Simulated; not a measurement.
Atomic radium (Ra); electrons: [Rn] 6d2. Theory: scalar-relativistic Kohn-Sham, RPBE, spin-unpolarised, spherical densities, point nucleus (computed with the in-house radial solver).

Wanted: the number of electrons inside radius r (solid) and the radial density 4πr²ρ (dashed).

The count levels off at 88 electrons. Half of them lie within 0.353 bohr, 90 % within 1.54 bohr and 99 % within 4.68 bohr. The radial density has minima at 0.0185, 0.0798 and 0.224 bohr, where the count stands at 1.8, 10.9 and 30.1; these part the shells that the density resolves.

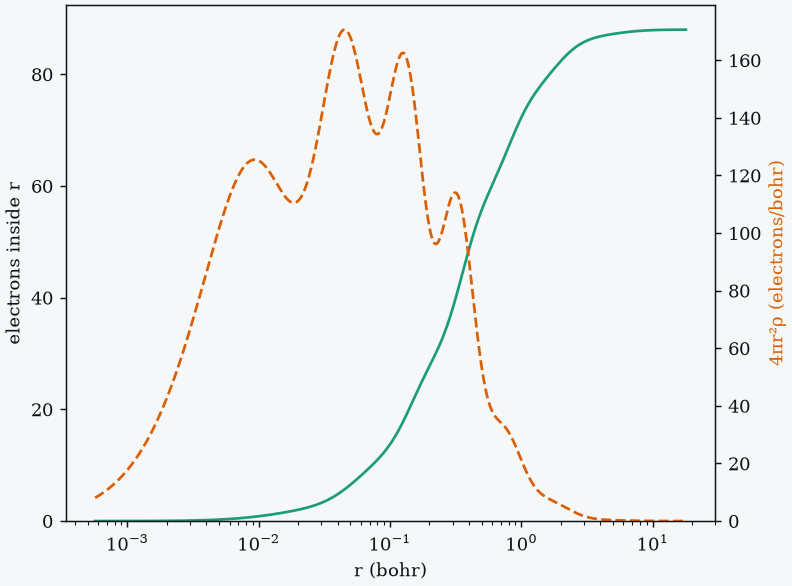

Cost: the run behind this needed 0.25 s of wall time on one thread of Arm Neoverse N1. The host was shared with other jobs.
